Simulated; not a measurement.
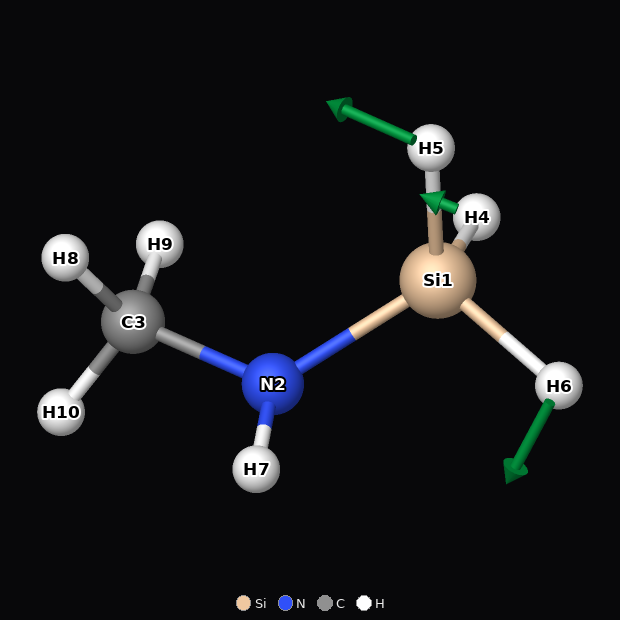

The arrows show one normal mode. Harmonic vibrations computed with RKS PBE0-D4/def2-TZVP at a stationary point of the same level.

Q: Describe the motion.

A: Mostly H–Si–H bending.

Q: Estimate its harmonic wavenumber.

A: 963 cm⁻¹; it is mode 9 of 24 counted from the lowest.

The PBE0-D4/def2-TZVP vibrational analysis behind this (10 atoms in its input) took 30 s of wall time on 8 threads of Arm Neoverse V2. The host was shared, and the program was a development build.
